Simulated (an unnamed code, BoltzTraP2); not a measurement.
## Ga2AsP (invented, CuAu-ordered zincblende type): deformation potentials from strained cells

Wanted: volume and shear deformation potentials of Ga2AsP (invented, CuAu-ordered zincblende type), with elastic constants from the same runs. The cell was relaxed beforehand at this level; its volume lies 2.8 % over that of the starting entry.

Method: DFT PBEsol, scalar-relativistic, plane waves, PAW, in the unnamed code.

### 1. Starting point

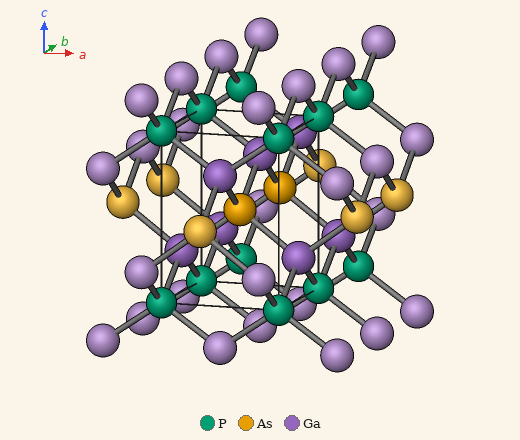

The starting structure, seen slightly off an axis (phosphorus teal, arsenic orange, gallium purple). 1×2×1 cells are drawn. Some periodic images of atoms are drawn too.

### 2. Tight relaxation

The runs that follow take small differences, which need a base closer to rest than an ordinary relaxation gives.

The input, input.yaml:

```yaml
crystal:
  lattice:
    - [3.921869496, 0.0, 0.0]
    - [0.0, 3.921869496, 0.0]
    - [0.0, 0.0, 5.5481945668]
  atoms:
    - { symbol: P, position: [0.0, 0.0, 0.0] }
    - { symbol: As, position: [0.5, 0.5, 0.5] }
    - { symbol: Ga, position: [0.0, 0.5, 0.2411116695] }
    - { symbol: Ga, position: [0.5, 0.0, 0.7588883305] }
kpoints:
  mp_grid: { grid: [8, 8, 6] }
hamiltonian:
  xc: pbesol
scf:
  occupations: { method: fixed }
output:
  forces: true
  stress: true
  eigenvalues: true
relax:
  adjacent_minimum: "off"
  f_tol: 0.001
  max_steps: 60
  cell: { stress_tol: 0.01 }
```

Command:

```bash
> dft run input.yaml --threads 2 --pin off --max-ram 5120MiB --backend cpu --events-out ev --progress --plain --runs-dir out
```

Numbers of over 12 decimals in the logs are rounded to 6 here.

The program printed:

```text
Engine: dft, x86_64-unknown-linux-gnu
Pseudopotentials: kind: paw
Pseudopotential: P, paw, valence charge 5, recommended cutoff 420 eV (normal), P.paw
Pseudopotential: As, paw, valence charge 15, recommended cutoff 420 eV (normal), As.paw
Pseudopotential: Ga, paw, valence charge 13, recommended cutoff 420 eV (normal), Ga.paw
Functional definition: PBEsol
  exchange = pbesol_x
[...]
F+E_penalty+E_count = -13040.88275930 eV   max|allowed force component| = 2.293e-5 eV/Å   (the final SCF, on the basis selected at the relaxed cell)
  cell:  # Å, volume = 85.3380 Å³
    - [3.921863, 0.0, 0]
    - [0.0, 3.921863, 0.0]
    - [0, 0.0, 5.548274]
  atoms:
    - { symbol: P, position: [0, 0.0, 0] }
    - { symbol: As, position: [0.5, 0.5, 0.5] }
    - { symbol: Ga, position: [0, 0.5, 0.241098] }
    - { symbol: Ga, position: [0.5, 0.0, 0.758902] }
[key lines of the parts left out:]
SCF converged after 6 iterations
Free energy (F): -13040.882759 eV
Fermi energy:    7.625334 eV
P = ⅓ Tr σ = -0.0000 GPa (-0.000 kbar)
```

Elapsed: 17 s, on 2 threads of Intel Xeon Platinum 8488C (Sapphire Rapids), shared host; peak memory 0.5 GiB; 34 s of CPU time.

Little changed from the start: no atom moved by 0.005 Å and no cell edge by 0.1 %.

Numbers from this step:

| Quantity | Value |
| --- | --- |
| free energy | -13040.8828 eV |
| pressure | -4.54e-5 GPa |
| energy per atom | -3260.2207 eV |
| volume per atom | 21.33 Å³ |
| VBM k | 0, 0, 0 |
| CBM k | 0, 0, 0 |
| gap on the ground-state mesh | 1.040 eV |
| direct gap on the ground-state mesh | 1.040 eV |

### 3. Curvature at the band edges

Central differences along 13 directions give the curvature at each extremum. Two step lengths are used, which the caption names.

The input, input.yaml:

```yaml
crystal:
  lattice:
    - [3.9218627915, 0.0, 0.0]
    - [0.0, 3.9218627915, 0.0]
    - [0.0, 0.0, 5.5482735297]
  atoms:
    - { symbol: P, position: [0.0, 0.0, 0.0] }
    - { symbol: As, position: [0.5, 0.5, 0.5] }
    - { symbol: Ga, position: [0.0, 0.5, 0.2410978705] }
    - { symbol: Ga, position: [0.5, 0.0, 0.7589021295] }
kpoints:
  mp_grid: { grid: [8, 8, 6] }
hamiltonian:
  xc: pbesol
scf:
  occupations: { method: gaussian, width: 0.01 }
  n_extra_bands: 10
output:
  eigenvalues: true
  eigenstates:
    kpoints:
      - [0.0, 0.0, 0.0]
      - [0.004993471, 0.0, 0.0]
      - [0.0, 0.004993471, 0.0]
      - [0.0, 0.0, 0.007064281]
      - [0.003530917, 0.003530917, 0.0]
      - [0.003530917, -0.003530917, 0.0]
      - [0.003530917, 0.0, 0.004995201]
      - [0.003530917, 0.0, -0.004995201]
      [... 204 more points cut here ...]
checkpoint:
  read: start.run
  write: ck
  compress: false
  write_wavefunctions: false
  write_every: 100000
```

The program printed:

```text
Warning: checkpoint.read: basis.xc_grid differs: saved 2, current 1 (points along each axis for each point of the dense box; where the key is left out runs that use forces, runs that use the stress, dielectric runs by a finite field, finite-displacement phonons, runs of phonons.displacement_patterns under a GGA or a meta-GGA, phonons by method: dfpt, dielectric runs by the response, runs on support functions, runs on [...]
[...]
--- Band table (eV; the first three rows and the last of 60) ---
  k-point 0: bands = [... 19 lower, 4.8561, 7.5880, 7.6253, 7.6253, 8.6650, 9.0534, 9.1918, 11.3562, ... 6 higher]
  k-point 1: bands = [... 19 lower, 4.9686, 6.5292, 7.2935, 7.2935, 8.9529, 9.5325, 9.7285, 11.0896, ... 6 higher]
  k-point 2: bands = [... 19 lower, 5.2891, 5.2891, 6.6279, 6.6279, 9.1110, 10.0097, 10.4850, 10.9870, ... 6 higher]
  k-point 59: bands = [... 19 lower, 3.9898, 3.9898, 4.1414, 4.1655, 12.1696, 12.2581, 12.3075, 12.3075, ... 6 higher]
[key lines of the parts left out:]
SCF converged after 3 iterations
Free energy (F): -13040.882756 eV
Fermi energy:    8.145185 eV
```

Elapsed: 19 s, on 2 threads; peak memory 0.6 GiB.

This step gave:

```
gap                             : 1.040 eV
least direct gap at the extrema : 1.040 eV
```

Principal masses from central differences at 0.008 and 0.03 1/Å; none where several bands meet, where no mass tensor could be fitted or where the gap at the point is too small for a parabola. Band extrema:

```csv
band,point,k1,k2,k3,valleys in the zone,degeneracy,E - E_VBM (eV),direct gap there (eV),m1 (m_e),m2 (m_e),m3 (m_e),DOS mass of one valley (m_e),conductivity mass (m_e),non-parabolicity (1/eV)
conduction,Γ,0,0,0,1,1,1.04,1.04,0.0701,0.0701,0.0714,0.0706,0.0706,1.3
conduction,M,-0.5,-0.5,0,1,1,1.138,3.757,0.21,0.423,0.423,0.335,0.316,-
conduction,R,0,-0.5,-0.5,2,1,1.196,2.065,0.101,0.152,0.333,0.172,0.154,4.7
valence,Γ,0,0,0,1,2,0,1.04,-,-,-,-,-,-
```

The refined gap is 1.040 eV, within a few meV of the value on the ground-state mesh.

### 4. Strained cell: uniform, +0.5 %

Uniform scaling of the cell gives the volume potentials and the stiffness against it.

The cell differs from the one that the last finished run ended in (a 3.922 → 3.941 Å, b 3.922 → 3.941 Å, c 5.548 → 5.576 Å).

The input, input.yaml:

```yaml
crystal:
  lattice:
    - [3.9414721055, 0.0, 0.0]
    - [0.0, 3.9414721055, 0.0]
    - [0.0, 0.0, 5.5760148973]
  atoms:
    - { symbol: P, position: [0.0, 0.0, 0.0] }
    - { symbol: As, position: [0.5, 0.5, 0.5] }
    - { symbol: Ga, position: [0.0, 0.5, 0.2410978705] }
    - { symbol: Ga, position: [0.5, 0.0, 0.7589021295] }
kpoints:
  mp_grid: { grid: [6, 6, 4] }
hamiltonian:
  xc: pbesol
scf:
  occupations: { method: gaussian, width: 0.01 }
  n_extra_bands: 8
output:
  forces: true
  stress: true
  eigenvalues: true
  eigenstates:
    kpoints:
      - [0.0, 0.0, 0.0]
      - [0.5, 0.5, 0.0]
      - [0.0, 0.5, 0.5]
      - [0.5, 0.0, 0.5]
      - [0.0, 0.0, 0.0]
  write_potential: true
  volumetric_format: npy
relax:
  adjacent_minimum: "off"
  f_tol: 0.002
  max_steps: 30
```

The program printed:

```text
[...]
k-point 29: bands = [... 19 lower, 3.8665, 3.8665, 4.0166, 4.0435, 11.9707, 12.0466, 12.0466, 12.0561, ... 4 higher]
--- Relaxed structure (2 steps of the walk, 2 accepted, 0 SCFs on fresh bases) ---
  F+E_penalty+E_count = -13040.86512063 eV   max|allowed force component| = 2.454e-4 eV/Å
  atoms:
    - { symbol: P, position: [0, 0.0, 0] }
    - { symbol: As, position: [0.5, 0.5, 0.500000] }
    - { symbol: Ga, position: [0, 0.5, 0.241186] }
    - { symbol: Ga, position: [0.5, 0.0, 0.758814] }
[key lines of the parts left out:]
SCF converged after 4 iterations
Free energy (F): -13040.865121 eV
Fermi energy:    7.897905 eV
P = ⅓ Tr σ = -1.1196 GPa (-11.196 kbar)
```

The job ended after 6.1 s (2 threads; peak memory 0.43 GiB).

Hardly anything moved in the relaxation; the energy changed by under 0.2 meV an atom.

From the run's Fermi level; bands 1 to 23 are filled. Levels at the listed points:

```csv
k1,k2,k3,band 21 (eV),band 22 (eV),band 23 (eV),band 24 (eV),band 25 (eV),band 26 (eV)
0,0,0,-0.5036,-0.4657,-0.4657,0.4656,0.9809,1.112
0.5,0.5,0,-3.151,-3.151,-3.036,0.7048,1.162,1.162
0,0.5,0.5,-1.64,-1.595,-1.317,0.6868,0.7324,3.9
0.5,0,0.5,-1.64,-1.595,-1.317,0.6868,0.7324,3.9
0,0,0,-0.5036,-0.4657,-0.4657,0.4656,0.9809,1.112
```

The pressure is -1.12 GPa.

### 5. Strained cell: uniform, -0.5 %

The opposite sign, so that central differences cancel the even orders.

The cell differs from the one that the last finished run ended in (a 3.941 → 3.902 Å, b 3.941 → 3.902 Å, c 5.576 → 5.521 Å).

input.yaml, as its differences from that of step 4:

```diff
@@ -2,5 +2,5 @@
   lattice:
-    - [3.9414721055, 0.0, 0.0]
-    - [0.0, 3.9414721055, 0.0]
-    - [0.0, 0.0, 5.5760148973]
+    - [3.9022534776, 0.0, 0.0]
+    - [0.0, 3.9022534776, 0.0]
+    - [0.0, 0.0, 5.520532162]
   atoms:
```

The program printed:

```text
[...]
Crystal: 4 atoms, lattice volume = 84.064 Å³
Basis set: ecut = 420 eV, 1675 PW (Γ), exchange–correlation on 54×54×80 points (8 copies of the dense FFT grid, shifted against one another)
Bands: 31, of which v1, the nominal top of the filled ones, is band 23 counted from 1 (22 counted from 0)
Symmetry: 8 space group operations
[...]
--- Relaxed structure (2 steps of the walk, 2 accepted, 0 SCFs on fresh bases) ---
  F+E_penalty+E_count = -13040.86504980 eV   max|allowed force component| = 7.630e-6 eV/Å
  atoms:
    - { symbol: P, position: [0, 0.0, 0] }
    - { symbol: As, position: [0.500000, 0.500000, 0.500000] }
    - { symbol: Ga, position: [0, 0.500000, 0.241047] }
    - { symbol: Ga, position: [0.500000, 0.0, 0.758953] }
[key lines of the parts left out:]
SCF converged after 4 iterations
Free energy (F): -13040.865050 eV
Fermi energy:    8.379459 eV
P = ⅓ Tr σ = 1.1922 GPa (11.922 kbar)
```

It took 5.6 s on 2 threads; peak memory 0.46 GiB; 11 s of CPU time.

Hardly anything moved in the relaxation; the energy changed by under 0.2 meV an atom.

From the run's Fermi level; bands 1 to 23 are filled. Levels at the listed points:

```csv
k1,k2,k3,band 21 (eV),band 22 (eV),band 23 (eV),band 24 (eV),band 25 (eV),band 26 (eV)
0,0,0,-0.5898,-0.551,-0.551,0.5865,0.8627,0.9995
0.5,0.5,0,-3.342,-3.342,-3.223,0.551,1.053,1.053
0,0.5,0.5,-1.772,-1.725,-1.438,0.6862,0.7342,3.804
0.5,0,0.5,-1.772,-1.725,-1.438,0.6862,0.7342,3.804
0,0,0,-0.5898,-0.551,-0.551,0.5865,0.8627,0.9995
```

The pressure is 1.19 GPa.

### 6. Strained cell: along x, +0.5 %

A stretch along x gives the potentials and stresses for that axis.

The cell differs from the one that the last finished run ended in (a 3.902 → 3.941 Å, b 3.902 → 3.922 Å, c 5.521 → 5.548 Å).

input.yaml, as its differences from that of step 5:

```diff
@@ -2,5 +2,5 @@
   lattice:
-    - [3.9022534776, 0.0, 0.0]
-    - [0.0, 3.9022534776, 0.0]
-    - [0.0, 0.0, 5.520532162]
+    - [3.9414721055, 0.0, 0.0]
+    - [0.0, 3.9218627915, 0.0]
+    - [0.0, 0.0, 5.5482735297]
   atoms:
```

The program printed:

```text
[...]
Crystal: 4 atoms, lattice volume = 85.765 Å³
Basis set: ecut = 420 eV, 1711 PW (Γ), exchange–correlation on 54×54×80 points (8 copies of the dense FFT grid, shifted against one another)
Bands: 31, of which v1, the nominal top of the filled ones, is band 23 counted from 1 (22 counted from 0)
Symmetry: 4 space group operations
[...]
--- Relaxed structure (4 steps of the walk, 4 accepted, 0 SCFs on fresh bases) ---
  F+E_penalty+E_count = -13040.86883263 eV   max|allowed force component| = 2.200e-4 eV/Å
  atoms:
    - { symbol: P, position: [0.0, 0.0, -0.000323856] }
    - { symbol: As, position: [0.500000, 0.500000, 0.499635] }
    - { symbol: Ga, position: [0.0, 0.500000, 0.241477] }
    - { symbol: Ga, position: [0.500000, 0.0, 0.759212] }
[key lines of the parts left out:]
SCF converged after 3 iterations
Free energy (F): -13040.868833 eV
Fermi energy:    8.070531 eV
P = ⅓ Tr σ = -0.3855 GPa (-3.855 kbar)
```

The job ended after 15 s (2 threads; peak memory 0.48 GiB; 29 s of CPU time).

Hardly anything moved in the relaxation; the energy changed by under 0.2 meV an atom.

From the run's Fermi level; bands 1 to 23 are filled. Levels at the listed points:

```csv
k1,k2,k3,band 21 (eV),band 22 (eV),band 23 (eV),band 24 (eV),band 25 (eV),band 26 (eV)
0,0,0,-0.5371,-0.5324,-0.4933,0.4933,0.905,1.056
0.5,0.5,0,-3.222,-3.221,-3.107,0.6455,1.119,1.122
0,0.5,0.5,-1.692,-1.646,-1.403,0.652,0.6901,3.865
0.5,0,0.5,-1.682,-1.637,-1.36,0.6966,0.7434,3.868
0,0,0,-0.5371,-0.5324,-0.4933,0.4933,0.905,1.056
```

### 7. Strained cell: along x, -0.5 %

The same strain reversed: the difference of the two runs gives the linear term.

The cell differs from the one that the last finished run ended in (a 3.941 → 3.902 Å).

input.yaml, as its differences from that of step 6:

```diff
@@ -2,3 +2,3 @@
   lattice:
-    - [3.9414721055, 0.0, 0.0]
+    - [3.9022534776, 0.0, 0.0]
     - [0.0, 3.9218627915, 0.0]
```

The program printed:

```text
[...]
Crystal: 4 atoms, lattice volume = 84.911 Å³
Basis set: ecut = 420 eV, 1675 PW (Γ), exchange–correlation on 54×54×80 points (8 copies of the dense FFT grid, shifted against one another)
Bands: 31, of which v1, the nominal top of the filled ones, is band 23 counted from 1 (22 counted from 0)
Symmetry: 4 space group operations
[...]
--- Relaxed structure (4 steps of the walk, 4 accepted, 0 SCFs on fresh bases) ---
  F+E_penalty+E_count = -13040.86856691 eV   max|allowed force component| = 6.960e-4 eV/Å
  atoms:
    - { symbol: P, position: [0.0, 0.0, 0.000330578] }
    - { symbol: As, position: [0.500000, 0.500000, 0.500383] }
    - { symbol: Ga, position: [0.0, 0.500000, 0.240746] }
    - { symbol: Ga, position: [0.500000, 0.0, 0.758540] }
[key lines of the parts left out:]
SCF converged after 3 iterations
Free energy (F): -13040.868567 eV
Fermi energy:    8.243971 eV
P = ⅓ Tr σ = 0.3848 GPa (3.848 kbar)
```

Run time: 14 s. Hardware: 2 threads; peak memory 0.48 GiB.

Hardly anything moved in the relaxation; the energy changed by under 0.2 meV an atom.

From the run's Fermi level; bands 1 to 23 are filled. Levels at the listed points:

```csv
k1,k2,k3,band 21 (eV),band 22 (eV),band 23 (eV),band 24 (eV),band 25 (eV),band 26 (eV)
0,0,0,-0.5977,-0.5648,-0.5236,0.5236,0.8719,1.036
0.5,0.5,0,-3.311,-3.311,-3.191,0.5704,1.054,1.057
0,0.5,0.5,-1.76,-1.714,-1.39,0.6795,0.7354,3.801
0.5,0,0.5,-1.769,-1.722,-1.435,0.635,0.6818,3.796
0,0,0,-0.5977,-0.5648,-0.5236,0.5236,0.8719,1.036
```

[end of part 1 of 2]

[Launcher and loader lines and one remark on files are left out of these logs.]

[Logs are printed without paths, hosts, clocks, repeated set-up lines and the standing remarks that a program may print on its own settings, such as how far it seeks lower states.]

[Hosts, paths, dates, database ids (printed as entryN), source tags and the programs' standing remarks are cut or masked in the printed files.]
